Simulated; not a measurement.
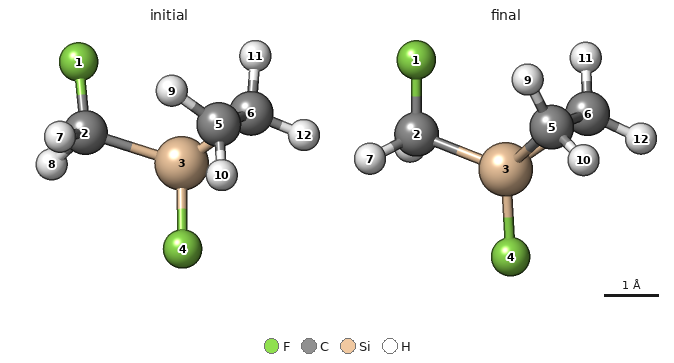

The structure of C3H6F2Si (coarse preliminary run) before (left) and after (right) a relaxation, at one scale.

A ball-and-stick model, seen at a tilt.

The start comes from a force field.

The calculation used an electronic-structure code, RKS PBE-D4/def2-SVP. Set-up: force threshold 0.03 eV/Å; at most 200 steps.

What changed between the two?

H7 moves most after the best rigid fit: 0.84 Å. By element the largest moves are H 0.84 Å, Si 0.69 Å, F 0.51 Å, C 0.13 Å. Some distances before and after: Si3–C5 2.306 → 1.842 Å, C5–C6 1.458 → 1.587 Å, Si3–C6 1.767 → 1.842 Å, C5–H10 1.057 → 1.104 Å. New bonds form, among them: Si3–C5 (2.31 → 1.84 Å). Among the angles between lasting bonds that change: Si3–C6–C5 90.8° → 64.5°, H11–C6–H12 105.2° → 112.3°, F4–Si3–C6 113.7° → 120.7°. The energy falls by 149.7 kJ/mol in 10 accepted moves (12 points after the start). The largest force component goes from 2.9 to 0.011 eV/Å. The line search rejected the trial steps at points 6, 11 of the run, counted from 0.

The run behind this (12 atoms in its input) took 17 s (wall time) on 4 threads of AMD EPYC 7B13. Command: `dft run in.yaml --threads 4 --pin off --events-out ev --progress --plain --max-ram 10444MiB`. The host was shared, and the program was a development build.
